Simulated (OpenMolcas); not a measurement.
**Single-point calculation of CH3FGeO (charge +1) (part 1 of 2)**

The run: single-point calculation of CH3FGeO, charge +1, multiplicity 2. Method and program: HF/STO-3G, UHF (OpenMolcas 26.06).

The geometry is that of the parent species in another charge or spin state. The geometry comes from this level: PBE0-D4/def2-TZVP.

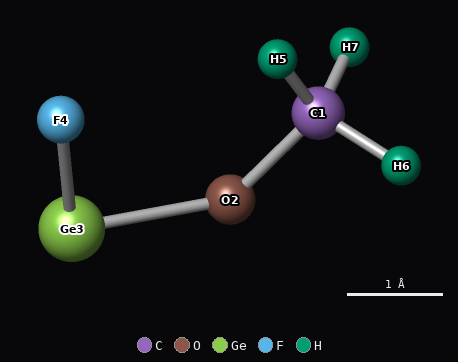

Figure 1. The structure as given in the input (ball-and-stick view, seen at a tilt; atoms are numbered from 1 in the order of the input). Sticks mark near contacts. Bond lengths as drawn: C–H 1.09 Å, C–O 1.41 Å, F–Ge 1.77 Å and Ge–O 1.76 Å.

The input
```
&GATEWAY
  BasLib = $CurrDir
  Coord
  7
  bohr
  C     -0.95393375     0.92880039     0.74625285
  O      0.77932305     1.17956705    -1.26970698
  Ge     2.72441815    -1.15405574    -2.64259301
  F      1.82812105    -3.76168882    -0.75626840
  H     -1.03651478    -1.00571224     1.46227008
  H     -0.39306303     2.19416100     2.28014354
  H     -2.83213254     1.49004905     0.09391939
  Basis = STO-3G
  Group = NoSym

&SEWARD

&SCF
  UHF
  Charge = 1
  Spin = 2
  Thresholds = 1e-10 1e-07 1e-07 1e-05
  PrOrbitals = 1 1
```

Run on 1 thread of AMD EPYC (Zen 3), 176 GiB of memory available, shared host.

Command:
```bash
export MOLCAS_MEM=1860
pymolcas job.inp > job.log
```

What the program printed
```
--- Start Module: gateway ---

                                              &GATEWAY

                       available to each process: 1.9 GB of memory, 1 thread

 Basis Set     1 Label: C.STO-3G
 Basis set is read from library:.
 basistype.tbl is not found

 Basis Set     2 Label: O.STO-3G
 Basis set is read from library:.
 basistype.tbl is not found

 Basis Set     3 Label: GE.STO-3G
 Basis set is read from library:.
 basistype.tbl is not found

 Basis Set     4 Label: F.STO-3G
 Basis set is read from library:.
 basistype.tbl is not found

 Basis Set     5 Label: H.STO-3G
 Basis set is read from library:.
 basistype.tbl is not found

++    Symmetry information:
      ---------------------

                    Character Table for C1

                             E
                    a        1  x, y, xy, Rz, z, xz, Ry, yz, Rx, I
--

++    Basis set information:
      ----------------------

      Basis set label: C.STO-3G.........

      Electronic valence basis set:
      ------------------
      Associated Effective Charge   6.000000 au
      Associated Actual Charge      6.000000 au
      Nuclear Model: Point charge

      Shell  nPrim  nBasis  Cartesian Spherical Contaminant
         s       6       2        X
         p       3       1        X

      Basis set label: O.STO-3G.........

      Electronic valence basis set:
      ------------------
      Associated Effective Charge   8.000000 au
      Associated Actual Charge      8.000000 au
      Nuclear Model: Point charge

      Shell  nPrim  nBasis  Cartesian Spherical Contaminant
         s       6       2        X
         p       3       1        X

      Basis set label: GE.STO-3G.........

      Electronic valence basis set:
      ------------------
      Associated Effective Charge  32.000000 au
      Associated Actual Charge     32.000000 au
      Nuclear Model: Point charge

      Shell  nPrim  nBasis  Cartesian Spherical Contaminant
         s      12       4        X
         p       9       3        X
         d       3       1                 X

      Basis set label: F.STO-3G.........

      Electronic valence basis set:
      ------------------
      Associated Effective Charge   9.000000 au
      Associated Actual Charge      9.000000 au
      Nuclear Model: Point charge

      Shell  nPrim  nBasis  Cartesian Spherical Contaminant
         s       6       2        X
         p       3       1        X

      Basis set label: H.STO-3G.........

      Electronic valence basis set:
      ------------------
      Associated Effective Charge   1.000000 au
      Associated Actual Charge      1.000000 au
      Nuclear Model: Point charge

      Shell  nPrim  nBasis  Cartesian Spherical Contaminant
         s       3       1        X
--

++    Molecular structure info:
      -------------------------

                    ************************************************
                    **** Cartesian Coordinates / bohr, angstrom ****
                    ************************************************

     Center  Label                x              y              z                     x              y              z
        1      C1              -0.953934       0.928800       0.746253             -0.504800       0.491500       0.394900
        2      O2               0.779323       1.179567      -1.269707              0.412400       0.624200      -0.671900
        3      GE3              2.724418      -1.154056      -2.642593              1.441700      -0.610700      -1.398400
        4      F4               1.828121      -3.761689      -0.756268              0.967400      -1.990600      -0.400200
        5      H5              -1.036515      -1.005712       1.462270             -0.548500      -0.532200       0.773800
        6      H6              -0.393063       2.194161       2.280144             -0.208000       1.161100       1.206600
        7      H7              -2.832133       1.490049       0.093919             -1.498700       0.788500       0.049700

                    ***************************************
                    *    InterNuclear Distances / bohr    *
                    ***************************************

               1 C1            2 O2            3 GE3           4 F4            5 H5            6 H6
    1 C1       0.000000
    2 O2       2.670423        0.000000
    3 GE3      5.417826        3.333768        0.000000
    4 F4       5.656685        5.077362        3.340856        0.000000
    5 H5       2.064422        3.941625        5.569248        4.552303        0.000000
    6 H6       2.066043        3.873671        6.720311        7.044544        3.364838        0.000000
    7 H7       2.065955        3.872788        6.734615        7.072590        3.365331        3.350285

               7 H7
    7 H7       0.000000

                    *******************************************
                    *    InterNuclear Distances / angstrom    *
                    *******************************************

               1 C1            2 O2            3 GE3           4 F4            5 H5            6 H6
    1 C1       0.000000
    2 O2       1.413127        0.000000
    3 GE3      2.866990        1.764154        0.000000
    4 F4       2.993389        2.686824        1.767905        0.000000
    5 H5       1.092445        2.085818        2.947119        2.408975        0.000000
    6 H6       1.093303        2.049859        3.556235        3.727812        1.780596        0.000000
    7 H7       1.093256        2.049391        3.563805        3.742654        1.780856        1.772894

               7 H7
    7 H7       0.000000

                    **************************************
                    *    Valence Bond Angles / degree    *
                    **************************************
                          Atom centers                 Phi
                      2 O2       1 C1       5 H5       112.07
                      2 O2       1 C1       6 H6       109.07
                      2 O2       1 C1       7 H7       109.04
                      5 H5       1 C1       6 H6       109.10
                      5 H5       1 C1       7 H7       109.13
                      6 H6       1 C1       7 H7       108.35
--

            Nuclear Potential Energy            275.68980373 au

--- Stop Module: gateway /rc=_RC_ALL_IS_WELL_ ---

--- Start Module: seward ---

                                              &SEWARD

                       available to each process: 1.9 GB of memory, 1 thread

               SEWARD will generate:
                  Multipole Moment integrals up to order  2
                  Kinetic Energy integrals
                  Nuclear Attraction integrals (point charge)
                  One-Electron Hamiltonian integrals
                  Velocity integrals
                  Orbital angular momentum around (  1.8787  -1.0010  -1.7525 )
                  Velocity quadrupole around (  1.8787  -1.0010  -1.7525 )
                  Two-Electron Repulsion integrals

                   Integrals are discarded if absolute value <: 1.00E-14
                   Integral cutoff threshold is set to       <: 1.00E-16

            Nuclear Potential Energy            275.68980373 au

      Basis set specifications :
      Symmetry species         a
      Basis functions           36

--- Stop Module: seward /rc=_RC_ALL_IS_WELL_ ---
--- Module seward spent 1 second ---

--- Start Module: scf ---

                                                &SCF

                       available to each process: 1.9 GB of memory, 1 thread

++    Input section:
      --------------

      Header of the integral files:

      Cartesian coordinates in angstrom:
      -----------------------------------------------------
      No.  Label        X            Y            Z
      -----------------------------------------------------
       1   C1        -0.50480000   0.49150000   0.39490000
       2   O2         0.41240000   0.62420000  -0.67190000
       3   GE3        1.44170000  -0.61070000  -1.39840000
       4   F4         0.96740000  -1.99060000  -0.40020000
       5   H5        -0.54850000  -0.53220000   0.77380000
       6   H6        -0.20800000   1.16110000   1.20660000
       7   H7        -1.49870000   0.78850000   0.04970000
      -----------------------------------------------------
      Nuclear repulsion energy =  275.68980373
--

++    Orbital specifications:
      -----------------------

      Symmetry species               1
                                     a
      Frozen orbitals                0
      Start temperature = 0.500
      End temperature   = 0.010
      Temperature Factor= 0.460
      Deleted orbitals               0
      Total number of orbitals      36
      Number of basis functions     36
--

      Molecular charge                           1.000

++    Optimization specifications:
      ----------------------------

      SCF Algorithm: Conventional USCF
      D(i)-D(i-1) density differences are used
      Number of density matrices in core                 5
      Maximum number of NDDO SCF iterations            400
      Maximum number of HF SCF iterations              400
      Threshold for SCF energy change             1.00E-10
      Threshold for density matrix                1.00E-07
      Threshold for Fock matrix                   1.00E-07
      Threshold for linear dependence             1.00E-09
      Threshold at which DIIS is turned on        1.50E-01
      Maximum depth in the DIIS procedure                5
      Maximum depth in the BFGS Hessian update          30
      Threshold at which QNR/C2DIIS is turned on  7.50E-02
      Threshold for Norm(delta) (QNR/C2DIIS)      1.00E-05
      All orbitals punched on: UHFORB
--

      Input vectors read from INPORB
      Orbital file label: *Guess orbitals

++ Convergence information
                               UHF SCF        iterations: Energy and convergence statistics

Iter     Tot. SCF        One-elec.       Two-elec.     Energy      Max Dij or  Max Fij      DNorm      TNorm      AccCon     Time
         Energy          Energy          Energy        Change      Delta Norm                                                in Sec.

 The total and one-electron energies are shifted by a value of      2000. a.u.

   1  -255.320559538 -1675.979356174  1144.968992908   0.00E+00    8.15E-02*   5.15E+00*    1.29E+01   2.73E+02   None         0.
   2  -257.854812669 -1730.506038408  1196.961422009  -2.53E+00*   3.44E-01*   4.03E-01*    6.41E+00   2.79E+02   EDIIS        0.
   3  -254.856820910 -1660.945788638  1130.399163999   3.00E+00*   1.41E-01*   2.32E-01*    5.88E+00   2.70E+02   EDIIS        0.
   4  -262.286981910 -1707.844522174  1169.867736534  -7.43E+00*   3.48E-01*   1.57E-01*    3.98E+00   2.76E+02   EDIIS        0.
   5  -262.426626732 -1708.351603548  1170.235173086  -1.40E-01*   3.15E-01*   1.79E-01*    1.76E+00   2.76E+02   EDIIS        0.
   6  -262.509386669 -1707.791968772  1169.592778374  -8.28E-02*   1.92E-01*   9.82E-02*    1.43E+00   2.76E+02   EDIIS        0.
   7  -262.534250330 -1708.334156891  1170.110102831  -2.49E-02*   1.27E-01*   1.54E-01*    8.89E-01   2.76E+02   EDIIS        0.
   8  -262.543255268 -1708.058795832  1169.825736835  -9.00E-03*   7.38E-02*   4.47E-02*    4.62E-01   2.76E+02   EDIIS        0.

       Fermi aufbau procedure completed!
      nOcc(alpha)=   29
      nOcc(beta) =   28
```

Time and hardware: the OpenMolcas run behind this (7 atoms in its input) took 3.6 s on one thread of AMD EPYC 7R43 (Zen 3). The machine was shared with other jobs.
